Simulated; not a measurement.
Single-point calculation, with input and output: CH$_{3}$Cl$_{3}$OTi

System: CH$_{3}$Cl$_{3}$OTi, multiplicity 2.
Method: UKS BHLYP/def2-mTZVPP.

The geometry comes from this level: PBE0-D4/def2-TZVP.

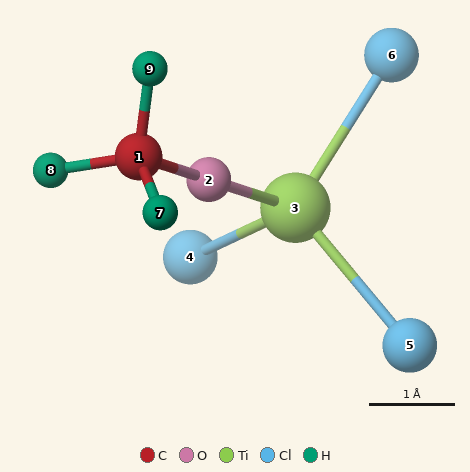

**Figure 1.** The structure (ball-and-stick view, seen at a tilt; atoms are numbered from 1 in the order of the input). Sticks mark near contacts.

Outcome

```csv
quantity,value
outcome,refused by the program
hardware,"4 threads of Arm Neoverse V2, 23 GiB of memory available, shared host"
```

What went wrong

A setting was made wrong on purpose: the charge and multiplicity don't fit the number of electrons. The program refused the input: “a molecule whose nuclei and cores have a total charge of 90 cannot have a net charge of 0 together with 1 unpaired electrons”

Input
```yaml
crystal:
  periodic: [false, false, false]
  atoms:
    - {symbol: C, position_ang: [0.275865, -1.394594, 0.847478]}
    - {symbol: O, position_ang: [0.051308, -0.220714, 0.128872]}
    - {symbol: Ti, position_ang: [-0.225985, 1.226770, -0.755204]}
    - {symbol: Cl, position_ang: [-1.893958, 0.895580, -2.130840]}
    - {symbol: Cl, position_ang: [1.590048, 1.723123, -1.868683]}
    - {symbol: Cl, position_ang: [-0.711910, 2.824906, 0.657091]}
    - {symbol: H, position_ang: [1.296845, -1.740308, 0.668957]}
    - {symbol: H, position_ang: [-0.431270, -2.161099, 0.521557]}
    - {symbol: H, position_ang: [0.137558, -1.200064, 1.913671]}
basis:
  gaussian: {orbitals: def2-mTZVPP}
magnetization: {spin_polarized: true, initial_magnetization: 1}
hamiltonian: {xc: {name: BHLYP}, pseudopotentials: {relativity: scalar}}
output: {forces: true}
```

Run as:
```bash
dft run in.yaml --threads 4 --pin off --events-out ev --progress --plain --max-ram 11315MiB
```

Output
```
Error: a molecule whose nuclei and cores have a total charge of 90 cannot have a net charge of 0 together with 1 unpaired electrons
```

Timing: the run behind this (9 atoms in its input) lasted 0.05 s of wall time on 8 threads of Arm Neoverse V2. The machine was shared with other jobs. The program was a development build.
